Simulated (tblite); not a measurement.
# GFN1-xTB run of C3H6Al− (SMILES [AlH3-][C]1=CC1)

Aim: the vertical singlet–triplet gap of C3H6Al− at GFN1-xTB, from 2 runs. Input form: an ASE script.

The calculation is run with tblite 0.8.0.

9 further runs of the same task are left out: 9 set aside as unsound or not needed.

## (1) Starting point

C3H6Al− has 10 atoms, charge -1, and is taken as a singlet. As SMILES, `[AlH3-][C]1=CC1`. Geometry: a GFN2-xTB relaxation, a rough one for these elements and not checked as a minimum.

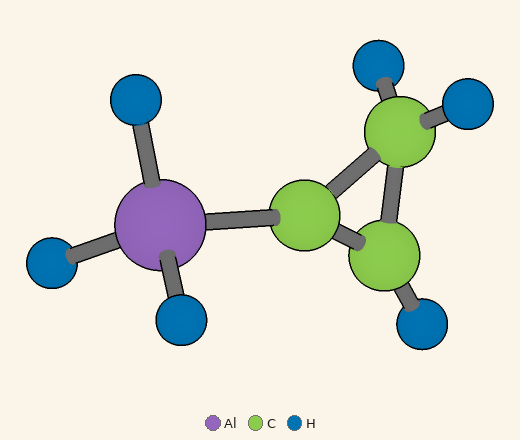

Viewed from a chosen angle; aluminium purple, carbon green, hydrogen blue.

## (2) Energy and gradient at GFN1-xTB

Input file script.py:

```python
# GFN1-xTB energy and gradient with ASE
import json
import numpy as np
from ase import Atoms
from tblite.ase import TBLite
from ase.units import Hartree
from ase.units import Debye

system = Atoms(
    symbols=["Al", "C", "C", "C", "H", "H", "H", "H", "H", "H"],
    positions=[
        [-1.091110, 1.158810, -0.837160],
        [-0.030720, -0.278840, 0.125260],
        [0.148950, -1.443670, 0.707130],
        [1.375260, -0.628780, 0.672720],
        [-1.659470, 0.550000, -2.223940],
        [-2.320090, 1.623360, 0.106490],
        [-0.126370, 2.415960, -1.139820],
        [-0.215500, -2.391790, 1.037480],
        [1.739100, -0.136830, 1.576080],
        [2.179960, -0.868220, -0.024240],
    ],
)
start = system.get_positions()

system.calc = TBLite(
    method="GFN1-xTB",
    charge=-1,
    multiplicity=1,
    accuracy=0.1,
    spin_polarization=1.0,
)
print(f"E: {system.get_potential_energy() / Hartree:.6f} Eh")
print(f"Dipole: {np.linalg.norm(system.get_dipole_moment()) / Debye:.4f} D")
for a, q in zip(system, system.get_charges()):
    print(f"{a.symbol}{a.index + 1} {q:+.4f}")
print("Forces (eV/angstrom):")
for a, F in zip(system, system.get_forces()):
    print(f"{a.symbol:<2} {F[0]:11.6f} {F[1]:11.6f} {F[2]:11.6f}")
json.dump(dict(energy=system.get_potential_energy(), forces=system.get_forces().tolist(), dipole=system.get_dipole_moment().tolist(), charges=system.get_charges().tolist(),
               symbols=system.get_chemical_symbols(), start=start.tolist(), final=system.positions.tolist()), open("results.json", "w"))
```

Command:

```sh
python script.py
```

What it wrote:

```text
------------------------------------------------------------
  cycle        total energy    energy error   density error
------------------------------------------------------------
      1     -10.97082744072  -1.1115786E+01   4.0414166E-01
      2     -10.99860893200  -2.7781491E-02   2.4489972E-01
      3     -10.99669800192   1.9109301E-03   4.7894638E-02
      4     -11.00056035452  -3.8623526E-03   6.3858622E-03
      5     -11.00065285604  -9.2501517E-05   2.1336874E-03
      6     -11.00065809266  -5.2366232E-06   1.6691032E-04
      7     -11.00065813766  -4.4999267E-08   1.8437046E-05
      8     -11.00065813789  -2.2535751E-10   5.7148131E-06
      9     -11.00065813795  -6.7188921E-11   1.2611076E-06
------------------------------------------------------------

 total:                                   0.018 sec
E: -11.000658 Eh
Dipole: 6.5228 D
Al1 +0.0220
C2 -0.1075
C3 -0.0963
C4 -0.0865
H5 -0.2186
H6 -0.2190
H7 -0.2187
H8 -0.0118
H9 -0.0319
H10 -0.0317
Forces (eV/angstrom):
Al   -0.207744    0.256444   -0.169699
C     0.098381    0.109058   -0.030211
C    -0.201512   -0.097893   -0.013671
C     0.066350    0.274803   -0.108410
H     0.104141    0.018090    0.211510
H     0.182118   -0.119189   -0.081953
H    -0.058935   -0.191983    0.067323
H    -0.044232   -0.185683    0.076375
H     0.008362    0.004737    0.104423
H     0.053070   -0.068383   -0.055685
```

It took 1 s on 1 thread of Intel Xeon at 2.50GHz (Skylake/Cascade Lake), shared host.

## (3) The triplet, same level

Input file run.py:

```python
import json
import numpy as np
from ase import Atoms
from ase.units import Bohr
from tblite.ase import TBLite
from ase.units import kcal, mol as mol_
from ase.units import Debye

molecule = Atoms(["Al", "C", "C", "C", "H", "H", "H", "H", "H", "H"], positions=Bohr * np.array([
    [-2.061899, 2.189834, -1.582003],
    [-0.058052, -0.526931, 0.236707],
    [0.281475, -2.728141, 1.336282],
    [2.598865, -1.188222, 1.271257],
    [-3.135944, 1.039349, -4.202638],
    [-4.384335, 3.067706, 0.201237],
    [-0.238805, 4.565503, -2.153948],
    [-0.407236, -4.519828, 1.960553],
    [3.286423, -0.258571, 2.978360],
    [4.119527, -1.640698, -0.045807],
]))
start = molecule.get_positions()

molecule.calc = TBLite(
    method="GFN1-xTB",
    charge=-1,
    multiplicity=3,
    accuracy=0.1,
    spin_polarization=1.0,
)
print(f"Potential energy: {molecule.get_potential_energy() / (kcal / mol_):.6f} kcal/mol")
print(f"Dipole: {np.linalg.norm(molecule.get_dipole_moment()) / Debye:.4f} D")
for a, q in zip(molecule, molecule.get_charges()):
    print(f"{a.symbol}{a.index + 1} {q:+.4f}")
print("Forces (eV/angstrom):")
for a, F in zip(molecule, molecule.get_forces()):
    print(f"{a.symbol:<2} {F[0]:11.6f} {F[1]:11.6f} {F[2]:11.6f}")
json.dump(dict(energy=molecule.get_potential_energy(), forces=molecule.get_forces().tolist(), dipole=molecule.get_dipole_moment().tolist(), charges=molecule.get_charges().tolist(),
               symbols=molecule.get_chemical_symbols(), start=start.tolist(), final=molecule.positions.tolist()), open("results.json", "w"))
```

Command:

```sh
python run.py
```

What it wrote:

```text
------------------------------------------------------------
  cycle        total energy    energy error   density error
------------------------------------------------------------
      1     -10.80168027832  -1.0946639E+01   4.4614023E-01
      2     -10.84276230370  -4.1082025E-02   2.7474848E-01
      3     -10.84118242367   1.5798800E-03   4.4339194E-02
      4     -10.84471278545  -3.5303618E-03   2.4385981E-02
      5     -10.84519827070  -4.8548525E-04   1.5439517E-02
      6     -10.84527959845  -8.1327742E-05   6.4830256E-03
      7     -10.84530753849  -2.7940039E-05   2.2427561E-03
      8     -10.84531009293  -2.5544470E-06   6.9930268E-04
      9     -10.84531040121  -3.0827887E-07   3.5856085E-04
     10     -10.84531058348  -1.8226619E-07   9.1019718E-05
     11     -10.84531061257  -2.9087918E-08   1.6186664E-05
     12     -10.84531061273  -1.6026114E-10   7.1449296E-06
     13     -10.84531061281  -8.0392581E-11   7.9099670E-07
------------------------------------------------------------

 total:                                   0.045 sec
Potential energy: -6805.535157 kcal/mol
Dipole: 6.6752 D
Al1 -0.0070
C2 -0.1703
C3 -0.0899
C4 -0.0947
H5 -0.2027
H6 -0.2027
H7 -0.2197
H8 -0.0166
H9 +0.0018
H10 +0.0018
Forces (eV/angstrom):
Al    0.265852   -0.032848    0.087077
C    -0.914475    9.594222   -4.638301
C     2.157125   -8.787186    4.629165
C    -1.350546   -0.199116   -0.291102
H    -0.014760    0.023748    0.171324
H     0.068335   -0.116436   -0.113576
H    -0.075979   -0.161006    0.048681
H     0.000367   -0.231153    0.099498
H    -0.070523   -0.045962    0.015387
H    -0.065398   -0.044264   -0.008153
```

It took 1.2 s on 1 thread of Intel Xeon at 2.50GHz (Skylake/Cascade Lake), shared host.

## (4) Outcome

Level: GFN1-xTB.

| quantity | value |
| --- | --- |
| singlet: total energy | -11.00066 Eh |
| singlet: largest force on an atom | 0.371 eV/Å |
| triplet: total energy | -10.84531 Eh |
| triplet: largest force on an atom | 10.696 eV/Å |
| vertical energy of the triplet above the singlet | 4.227 eV |

What this shows: At this shape the triplet lies 4.23 eV (408 kJ/mol) above the singlet. For an anion a state so high probably lies above electron detachment. The largest force (singlet) is 0.37 eV/Å: the shape isn't a stationary point for this species at this level. Mulliken charges (singlet) run from -0.22 on H6 to +0.02 on Al1. Mulliken charges (triplet) run from -0.22 on H7 to +0.00 on H10.
